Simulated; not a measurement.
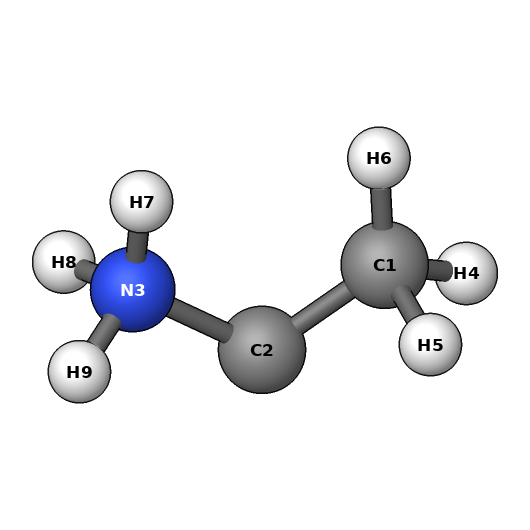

The questions are on Mulliken charges. State: charge +1, singlet. Computed geometry: PBE-D4/def2-SVP optimisation. No frequency run is at hand to confirm it as a minimum. Level of theory: RKS PBE-D4/def2-SVP.

### Which atom carries the highest charge (most positive or least negative)?

H8, H9 (0.24 e).

### And the lowest?

C1 (−0.10 e).

List the Mulliken charges.

| atom | value (e) |
| --- | --- |
| C1 | −0.10 |
| C2 | −0.03 |
| N3 | 0.00 |
| H4 | 0.17 |
| H5 | 0.18 |
| H6 | 0.11 |
| H7 | 0.19 |
| H8 | 0.24 |
| H9 | 0.24 |

Mulliken values depend strongly on the basis set and can even reverse the polarity of a bond.

Timing: the run behind this (9 atoms in its input) took 20 s on 2 threads of Arm Neoverse V1. The host was shared, so the time is rough. The program was a development build.
